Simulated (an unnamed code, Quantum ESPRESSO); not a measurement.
# Band edges of 1T-NiTe2, 1 layer under strain, part 2 of 2

Aim: band edges, gap and stiffness of 1T-NiTe2, 1 layer under biaxial strain.

Quantum ESPRESSO 7.5; plane-wave DFT, PBE, GBRV ultrasoft pseudopotentials; geometry by the unnamed code with PAW datasets.

So far: The starting structure; Relaxation with the unnamed code.

## Step 3: Running the series

Under ESM bc1 levels count from the vacuum, or from the mean of the two vacuum levels where the sheet has a dipole, so band edges at unlike strains can be compared.

Level of this step: plane-wave DFT, PBE, GBRV ultrasoft pseudopotentials (Quantum ESPRESSO 7.5).

run.py

```python
import json
import numpy as np
from ase import Atoms
from ase.calculators.espresso import Espresso, EspressoProfile

profile = EspressoProfile(command='mpirun -n 2 pw.x -nk 2', pseudo_dir='../pseudo')
pseudopotentials = {'Ni': 'ni_pbe_v1.4.uspp.F.UPF', 'Te': 'te_pbe_v1.uspp.F.UPF'}
system = {'ecutwfc': 40, 'ecutrho': 200, 'occupations': 'smearing', 'smearing': 'fd', 'degauss': 0.002}


def calculator(name, kpts, **extra):
    data = dict(control=dict(tprnfor=True, verbosity='high', disk_io='none'),
                system=system | extra,
                electrons=dict(conv_thr=1e-09, mixing_beta=0.4, mixing_mode='plain',
                               electron_maxstep=100))
    return Espresso(profile=profile, directory=name, pseudopotentials=pseudopotentials, kpts=kpts, input_data=data)


def centre(atoms):
    z = atoms.positions[:, 2]
    atoms.positions[:, 2] -= (z.max() + z.min()) / 2  # ESM wants the slab about z = 0
    return atoms

sheet = Atoms(
    ['Te', 'Ni', 'Te'],
    scaled_positions=[
        [0.6666666667, 0.3333333333, 0.4222356725],
        [0.0000000000, 0.0000000000, 0.5000000010],
        [0.3333333333, 0.6666666667, 0.5777643265]],
    cell=[
        [3.787837789690, 0.000000000000, 0.000000000000],
        [-1.893918894845, 3.280363751286, 0.000000000000],
        [0.000000000000, 0.000000000000, 17.503961661000]],
    pbc=True)

rows = []
for strain in [-0.03, -0.015, 0.0, 0.015, 0.03]:
    atoms = sheet.copy()
    atoms.set_cell(sheet.cell.array * [[1 + strain], [1 + strain], [1]], scale_atoms=True)
    atoms = centre(atoms)
    atoms.calc = calculator(f's{strain:+.3f}', (12, 12, 1), assume_isolated='esm', esm_bc='bc1', nbnd=19)
    energy = atoms.get_potential_energy()
    levels = np.array([atoms.calc.get_eigenvalues(kpt=i) for i in range(len(atoms.calc.get_ibz_k_points()))])
    top, bottom = levels[:, 14].max(), levels[:, 15].min()
    direct = (levels[:, 15] - levels[:, 14]).min()
    rows.append([strain, energy, top, bottom, direct])
    print(f'strain {strain:+.3f}: E = {energy:.5f} eV, valence top {top:.3f}, conduction bottom {bottom:.3f}, '
          f'gap {bottom - top:.3f}, least direct gap {direct:.3f} eV')

x, energy, top, bottom, direct = np.array(rows).T
area = np.linalg.norm(np.cross(*sheet.cell[:2]))
stiffness = np.polyfit(x, energy, 2)[0] / area * 16.0218  # C11 + C12, heights clamped
print(f'valence and conduction edges move by {np.polyfit(x, top, 1)[0]:.2f} and {np.polyfit(x, bottom, 1)[0]:.2f} eV per unit biaxial strain')
print(f'C11 + C12 with clamped heights: {stiffness:.1f} N/m')
json.dump(dict(rows=rows, stiffness=stiffness), open('result.json', 'w'))
```

The run is started by

```bash
$ OMP_NUM_THREADS=1 python run.py
```

Log:

```text
strain -0.030: E = -5391.81869 eV, valence top -3.811, conduction bottom -4.600, gap -0.789, least direct gap 0.575 eV
strain -0.015: E = -5391.89642 eV, valence top -3.952, conduction bottom -4.568, gap -0.617, least direct gap 0.591 eV
strain +0.000: E = -5391.93194 eV, valence top -4.103, conduction bottom -4.553, gap -0.450, least direct gap 0.611 eV
strain +0.015: E = -5391.92739 eV, valence top -4.237, conduction bottom -4.540, gap -0.303, least direct gap 0.628 eV
strain +0.030: E = -5391.89040 eV, valence top -4.344, conduction bottom -4.521, gap -0.178, least direct gap 0.536 eV
valence and conduction edges move by -9.01 and 1.24 eV per unit biaxial strain
C11 + C12 with clamped heights: 110.3 N/m
```

The input that ASE wrote for the first run, and its log:

```
&CONTROL
   verbosity        = 'high'
   tprnfor          = .true.
   disk_io          = 'none'
   pseudo_dir       = '../pseudo'
/
&SYSTEM
   nbnd             = 19
   ecutwfc          = 40
   ecutrho          = 200
   occupations      = 'smearing'
   degauss          = 0.002
   smearing         = 'fd'
   assume_isolated  = 'esm'
   esm_bc           = 'bc1'
   ntyp             = 2
   nat              = 3
   ibrav            = 0
/
&ELECTRONS
   electron_maxstep = 100
   conv_thr         = 1e-09
   mixing_mode      = 'plain'
   mixing_beta      = 0.4
/
&IONS
/
&CELL
/
&FCP
/
&RISM
/
ATOMIC_SPECIES
Te 127.6 te_pbe_v1.uspp.F.UPF
Ni 58.6934 ni_pbe_v1.4.uspp.F.UPF

K_POINTS automatic
12 12 1  0 0 0

CELL_PARAMETERS angstrom
3.67420265599930 0.00000000000000 0.00000000000000
-1.83710132799965 3.18195283874742 0.00000000000000
0.00000000000000 0.00000000000000 17.50396166100000

ATOMIC_POSITIONS angstrom
Te 1.8371013282 1.0606509461 -1.3611837984  
Ni 0.0000000000 0.0000000000 0.0000000263  
Te -0.0000000002 2.1213018926 1.3611837984
```

```text
Program PWSCF v.7.5 starts
[citation notice left out]

     Parallel version (MPI & OpenMP), running on       2 processor cores
     Number of MPI processes:                 2
     Threads/MPI process:                     1

     MPI processes distributed on     1 nodes
[... 1 line left out ...]

Warning: card &CELL ignored
Warning: card &FCP ignored
Warning: card &RISM ignored

     Current dimensions of program PWSCF are:
     Max number of different atomic species (ntypx) = 10
     Max number of k-points (npk) =  40000
     Max angular momentum in pseudopotentials (lmaxx) =  4
     Message from routine setup:
     using ibrav=0 with symmetry is DISCOURAGED, use correct ibrav instead

     K-points division:     npool     =       2
     Subspace diagonalization in iterative solution of the eigenvalue problem:
     a serial algorithm will be used

     G-vector sticks info
     --------------------
     sticks:   dense  smooth     PW     G-vecs:    dense   smooth      PW
     Sum         673     517    163                66053    47005    7807

     Using Slab Decomposition

     bravais-lattice index     =            0
     lattice parameter (alat)  =       6.9432  a.u.
     unit-cell volume          =    1380.9877 (a.u.)^3
     number of atoms/cell      =            3
     number of atomic types    =            2
     number of electrons       =        30.00
     number of Kohn-Sham states=           19
     kinetic-energy cutoff     =      40.0000  Ry
     charge density cutoff     =     200.0000  Ry
     scf convergence threshold =      1.0E-09
     mixing beta               =       0.4000
     number of iterations used =            8  plain     mixing
     Exchange-correlation=  SLA  PW   PBX  PBC
                           (   1   4   3   4   0   0   0)

     Effective Screening Medium Method
     =================================
     Boundary Conditions: Vacuum-Slab-Vacuum
     total charge in unit cell        =   0.0000
     grid points for fit at edges     =        4

[... 10 lines left out ...]
     PseudoPot. # 1 for Te read from file:
     ../pseudo/te_pbe_v1.uspp.F.UPF
     Pseudo is Ultrasoft + core correction, Zval =  6.0
     Generated by new atomic code, or converted to UPF format
     Using radial grid of  891 points,  5 beta functions with:
                l(1) =   0
                l(2) =   0
                l(3) =   1
                l(4) =   1
                l(5) =   2
     Q(r) pseudized with  6 coefficients,  rinner =    1.800   1.800   1.800
                                                       1.800   1.800

     PseudoPot. # 2 for Ni read from file:
     ../pseudo/ni_pbe_v1.4.uspp.F.UPF
     Pseudo is Ultrasoft + core correction, Zval = 18.0
     Generated by new atomic code, or converted to UPF format
     Using radial grid of  865 points,  6 beta functions with:
                l(1) =   0
                l(2) =   0
[... 812 lines left out ...]

          k = 0.0000 0.0000 0.0000 (  5809 PWs)   bands (ev):

  -108.3937 -68.8215 -68.7908 -68.7908 -18.2366 -16.1461  -9.6595  -8.2549
    -8.2549  -7.0328  -7.0328  -6.3789  -5.4097  -3.8108  -3.8108  -2.5766
    -2.5766  -0.8730  -0.3862

     occupation numbers
     1.0000   1.0000   1.0000   1.0000   1.0000   1.0000   1.0000   1.0000
     1.0000   1.0000   1.0000   1.0000   1.0000   0.0000   0.0000   0.0000
     0.0000   0.0000   0.0000

[... 144 lines left out ...]

     the Fermi energy is    -4.4330 ev

!    total energy              =    -396.29139922 Ry
     estimated scf accuracy    <          2.8E-10 Ry
     smearing contrib. (-TS)   =      -0.00043620 Ry
     internal energy E=F+TS    =    -396.29096302 Ry

     The total energy is F=E-TS. E is the sum of the following terms:
     one-electron contribution =     291.16796076 Ry
     hartree contribution      =    -148.32448216 Ry
     xc contribution           =     -64.55287599 Ry
     ewald contribution        =    -474.58156564 Ry

     convergence has been achieved in  43 iterations

     negative rho (up, down):  7.054E-04 0.000E+00

     Forces acting on atoms (cartesian axes, Ry/au):

     atom    1 type  1   force =    -0.00000000   -0.00000000   -0.03204078
     atom    2 type  2   force =     0.00000000    0.00000000    0.00000000
     atom    3 type  1   force =    -0.00000000   -0.00000000    0.03204078
     The non-local contrib.  to forces
     atom    1 type  1   force =     0.00000000    0.00000000   -0.13321127
     atom    2 type  2   force =     0.00000000    0.00000000    0.00000000
     atom    3 type  1   force =    -0.00000000    0.00000000    0.13321127
     The ionic contribution  to forces
     atom    1 type  1   force =    -0.00000000    0.00000000  -37.87263046
     atom    2 type  2   force =     0.00000000   -0.00000000    0.00000047
     atom    3 type  1   force =     0.00000000   -0.00000000   37.87262999
     The local contribution  to forces
     atom    1 type  1   force =    -0.00000000    0.00000000   37.99896296
     atom    2 type  2   force =     0.00000000    0.00000000   -0.00001593
     atom    3 type  1   force =     0.00000000   -0.00000000  -37.99895652
     The core correction contribution to forces
     atom    1 type  1   force =     0.00000000   -0.00000000   -0.02518434
     atom    2 type  2   force =    -0.00000000    0.00000000   -0.00000006
     atom    3 type  1   force =    -0.00000000    0.00000000    0.02518434
     The Hubbard contrib.    to forces
     atom    1 type  1   force =     0.00000000    0.00000000    0.00000000
     atom    2 type  2   force =     0.00000000    0.00000000    0.00000000
     atom    3 type  1   force =     0.00000000    0.00000000    0.00000000
     The SCF correction term to forces
     atom    1 type  1   force =    -0.00000000   -0.00000000    0.00002531
     atom    2 type  2   force =     0.00000000    0.00000000    0.00000000
     atom    3 type  1   force =     0.00000000    0.00000000   -0.00002531

     Total force =     0.045313     Total SCF correction =     0.000036
     Message from routine punch:
     Nothing written, as per user request (disk_io='none')

[... 1 line left out ...]

[... 1 line left out ...]

[... 1 line left out ...]

[... 3 lines left out ...]

[... 1 line left out ...]

[... 2 lines left out ...]

[... 1 line left out ...]

[... 1 line left out ...]

=------------------------------------------------------------------------------=
   JOB DONE.
=------------------------------------------------------------------------------=
```

Numbers from this step:

- biaxial stiffness: 110.3 N/m

Band edge from the vacuum level against biaxial strain:

| biaxial strain (%) | valence top (eV) | conduction bottom (eV) |
| --- | --- | --- |
| -3.00 | -3.81 | -4.60 |
| -1.50 | -3.95 | -4.57 |
| 0.00 | -4.10 | -4.55 |
| 1.50 | -4.24 | -4.54 |
| 3.00 | -4.34 | -4.52 |

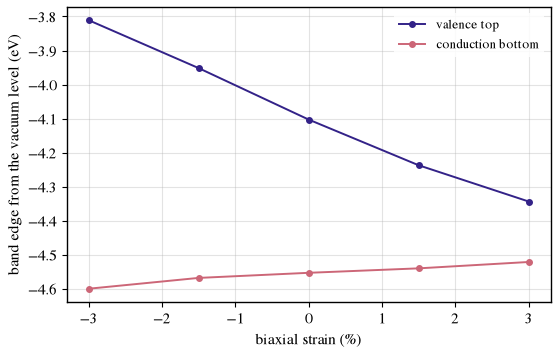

Band edge from the vacuum level against biaxial strain.

The gap by biaxial strain:

| biaxial strain (%) | on the mesh (eV) | least direct (eV) |
| --- | --- | --- |
| -3.00 | -0.789 | 0.575 |
| -1.50 | -0.617 | 0.591 |
| 0.00 | -0.450 | 0.611 |
| 1.50 | -0.303 | 0.628 |
| 3.00 | -0.178 | 0.536 |

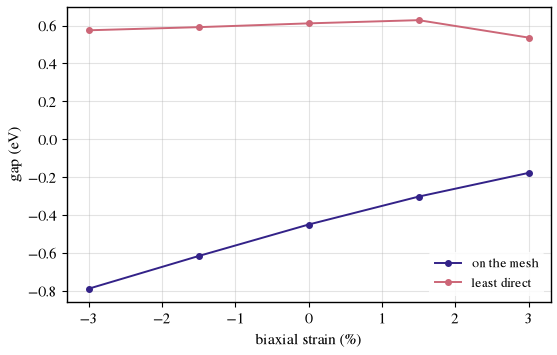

Gap against biaxial strain.

The energy over the lowest by biaxial strain:

| biaxial strain (%) | energy over the lowest (meV) |
| --- | --- |
| -3.00 | 113 |
| -1.50 | 35.5 |
| 0.00 | 0 |
| 1.50 | 4.55 |
| 3.00 | 41.5 |

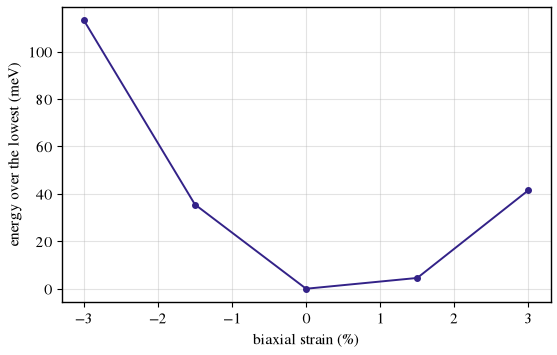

Energy over the lowest against biaxial strain.

## Step 4: The script: PBEsol, GBRV ultrasoft

Level of this step: plane-wave DFT, PBEsol, GBRV ultrasoft pseudopotentials (Quantum ESPRESSO 7.5).

run.py, as its differences from the input of step 3:

```diff
@@ -6,3 +6,3 @@
 profile = EspressoProfile(command='mpirun -n 2 pw.x -nk 2', pseudo_dir='../pseudo')
-pseudopotentials = {'Ni': 'ni_pbe_v1.4.uspp.F.UPF', 'Te': 'te_pbe_v1.uspp.F.UPF'}
+pseudopotentials = {'Ni': 'ni_pbesol_v1.4.uspp.F.UPF', 'Te': 'te_pbesol_v1.uspp.F.UPF'}
 system = {'ecutwfc': 40, 'ecutrho': 200, 'occupations': 'smearing', 'smearing': 'fd', 'degauss': 0.002}
```

The run is started by

```bash
$ OMP_NUM_THREADS=1 python run.py
```

Log:

```text
strain -0.030: E = -5387.47194 eV, valence top -3.877, conduction bottom -4.682, gap -0.806, least direct gap 0.558 eV
strain -0.015: E = -5387.49385 eV, valence top -4.013, conduction bottom -4.647, gap -0.634, least direct gap 0.573 eV
strain +0.000: E = -5387.47638 eV, valence top -4.160, conduction bottom -4.629, gap -0.469, least direct gap 0.593 eV
strain +0.015: E = -5387.42089 eV, valence top -4.294, conduction bottom -4.614, gap -0.320, least direct gap 0.610 eV
strain +0.030: E = -5387.33449 eV, valence top -4.400, conduction bottom -4.594, gap -0.194, least direct gap 0.516 eV
valence and conduction edges move by -8.86 and 1.40 eV per unit biaxial strain
C11 + C12 with clamped heights: 104.2 N/m
```

Read from the output:

```
biaxial stiffness : 104.2 N/m
```

Table of band edge from the vacuum level by biaxial strain:

| biaxial strain (%) | valence top (eV) | conduction bottom (eV) |
| --- | --- | --- |
| -3.00 | -3.88 | -4.68 |
| -1.50 | -4.01 | -4.65 |
| 0.00 | -4.16 | -4.63 |
| 1.50 | -4.29 | -4.61 |
| 3.00 | -4.40 | -4.59 |

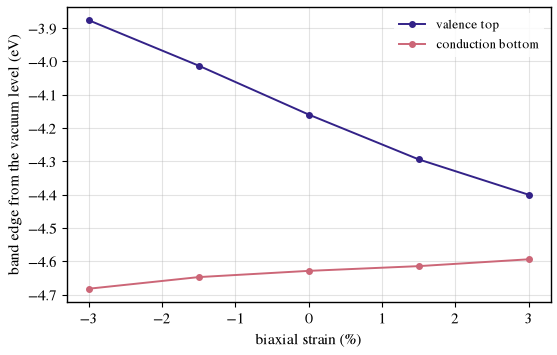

Band edge from the vacuum level, plotted against biaxial strain.

The gap by biaxial strain:

| biaxial strain (%) | on the mesh (eV) | least direct (eV) |
| --- | --- | --- |
| -3.00 | -0.806 | 0.558 |
| -1.50 | -0.634 | 0.573 |
| 0.00 | -0.469 | 0.593 |
| 1.50 | -0.320 | 0.610 |
| 3.00 | -0.194 | 0.516 |

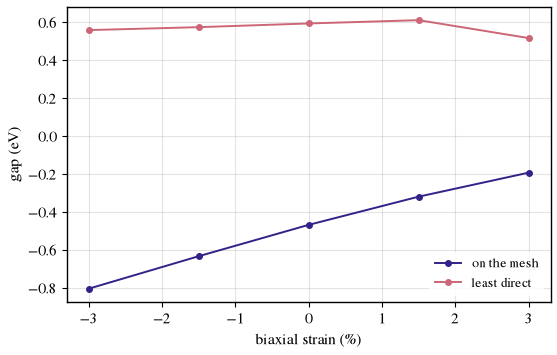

Gap against biaxial strain.

The energy over the lowest by biaxial strain:

| biaxial strain (%) | energy over the lowest (meV) |
| --- | --- |
| -3.00 | 21.9 |
| -1.50 | 0 |
| 0.00 | 17.5 |
| 1.50 | 73.0 |
| 3.00 | 159 |

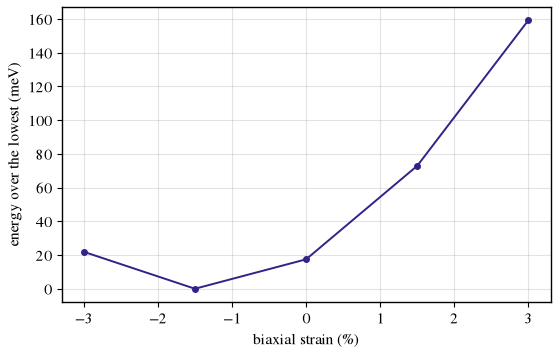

Energy over the lowest, plotted against biaxial strain.

## Step 5: Running the series, with ecutwfc = 10

One more run, with a changed input.

Level of this step: plane-wave DFT, PBE, GBRV ultrasoft pseudopotentials (Quantum ESPRESSO 7.5).

run.py, as its differences from the input of step 3:

```diff
@@ -7,3 +7,3 @@
 pseudopotentials = {'Ni': 'ni_pbe_v1.4.uspp.F.UPF', 'Te': 'te_pbe_v1.uspp.F.UPF'}
-system = {'ecutwfc': 40, 'ecutrho': 200, 'occupations': 'smearing', 'smearing': 'fd', 'degauss': 0.002}
+system = {'ecutwfc': 10, 'ecutrho': 200, 'occupations': 'smearing', 'smearing': 'fd', 'degauss': 0.002}
 
@@ -14,3 +14,3 @@
                 electrons=dict(conv_thr=1e-09, mixing_beta=0.4, mixing_mode='plain',
-                               electron_maxstep=100))
+                               electron_maxstep=60))
     return Espresso(profile=profile, directory=name, pseudopotentials=pseudopotentials, kpts=kpts, input_data=data)
@@ -36,3 +36,3 @@
 rows = []
-for strain in [-0.03, -0.015, 0.0, 0.015, 0.03]:
+for strain in [-0.03, -0.015, 0.0]:
     atoms = sheet.copy()
```

The run is started by

```bash
$ OMP_NUM_THREADS=1 python run.py
```

Log:

```text
strain -0.030: E = -4572.89513 eV, valence top -6.596, conduction bottom -6.954, gap -0.358, least direct gap 0.424 eV
strain -0.015: E = -4572.39917 eV, valence top -7.004, conduction bottom -6.534, gap 0.470, least direct gap 0.789 eV
strain +0.000: E = -4570.87374 eV, valence top -7.244, conduction bottom -6.554, gap 0.690, least direct gap 1.197 eV
valence and conduction edges move by -21.60 and 13.32 eV per unit biaxial strain
C11 + C12 with clamped heights: 2949.8 N/m
```

The run finished, but its numbers are not taken as the system's. The fault: a cutoff far too low.

Beside the run it was changed from:

| quantity | this run | unchanged run | difference |
| --- | --- | --- | --- |
| biaxial stiffness (N/m) | 2950 | 110.3 | 2840 |
| SCF iterations | 61 | 171 |  |

The changed run covers the first three points of the series alone, which enters its fits.

The physical values in this table move by up to 2.6e+03 %.

## Step 6: Worked from the printed numbers

Under equal strain ε in the plane, E = A (C11 + C12) ε². From the points at ±1.5 %: d²E/dε² = (35.52 + 4.55 − 2 × 0.00) meV / 0.015² = 178 eV, and 178/(2 × 12.425 Å²) × 16.02 = 115 N/m.

## Step 7: What came out

```
C11 + C12, heights clamped, PBE, GBRV ultrasoft    : 110 N/m
C11 + C12, heights clamped, PBEsol, GBRV ultrasoft : 104 N/m
```

**Reading.** The sheet's biaxial stiffness comes to 110 N/m (PBE, GBRV ultrasoft). The bands overlap at every strain: the sheet is a metal, and edges by band count are no gaps. Heights are clamped under strain, which makes a sheet with several atomic planes too stiff. Zero strain is the PBE cell; under PBE the energy is lowest near +0.7 %, so its stiffness is taken away from its own minimum. Zero strain is the PBE cell; under PBEsol the energy is lowest near -1.4 %, so its stiffness is taken away from its own minimum. Semilocal gaps are too small. Spin-orbit coupling is left out; depending on the atoms that carry the levels of interest, it can split and shift them by tens to hundreds of meV.

[Logs are printed without paths, hosts, clocks, repeated set-up lines and the standing remarks that a program may print on its own settings, such as how far it seeks lower states.]

[Hosts, paths, dates, database ids (printed as entryN), source tags and the programs' standing remarks are cut or masked in the printed files.]

[Maps of the electrostatic potential energy from the unnamed code leave out the sawtooth potential of an applied field or a dipole correction, so their vacuum need not be flat; planar profiles and work functions include it.]
